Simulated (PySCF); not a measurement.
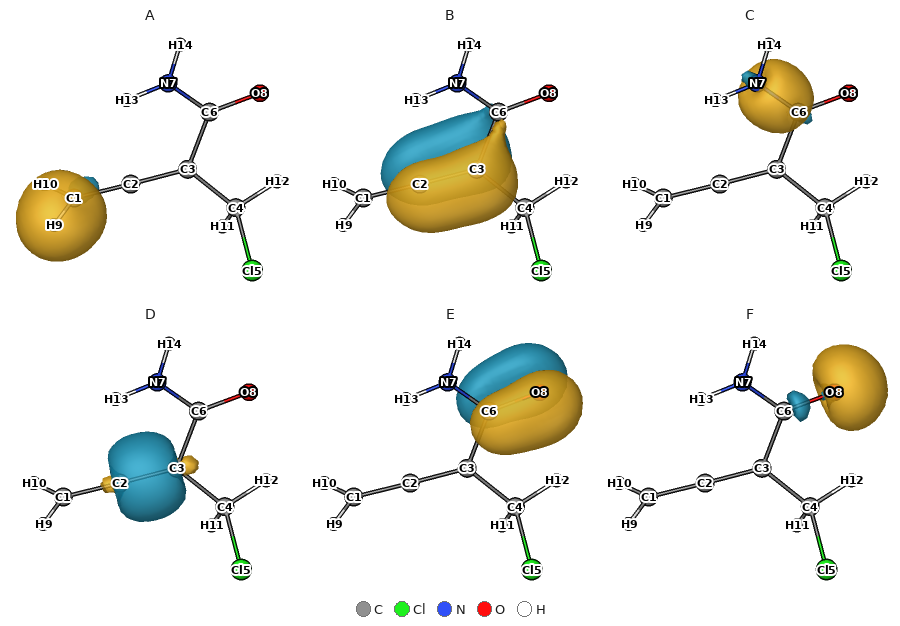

Figure. C$_{5}$H$_{6}$ClNO, SMILES `C=C=C(CCl)C(N)=O`. Pipek–Mezey orbitals, occupied; each surface holds about 85 % of the orbital's density. Energies are diagonal elements of the Fock matrix.

PySCF calculation, B3LYP/6-31G*, gas phase; geometry: GFN2-xTB. No frequency check shows the geometry to be a minimum. GFN2-xTB bond lengths at metals and heavier atoms can be off by up to 0.1 Å and shapes distorted, which carries into these values.

What does each orbital represent in a Lewis picture?

Answer. By panel:
- A: σ bond C1–H9 (C1 56 %, H9 42 %; −14.4 eV)
- B: π bond C3–C2 (C3 52 %, C2 42 %; −8.8 eV)
- C: σ bond N7–C6 (N7 57 %, C6 43 %; −19.9 eV)
- D: σ bond C2–C3 (C2 52 %, C3 48 %; −18.7 eV)
- E: π bond O8–C6 (O8 71 %, C6 28 %; −9.8 eV)
- F: lone pair on O8 (sp0.6-type) (O8 99 %; −15.3 eV)

Run time: 49 s on 1 thread of Intel(R) Xeon(R) Processor @ 2.50GHz (Skylake/Cascade Lake), on a shared host, peak memory 0.56 GiB.
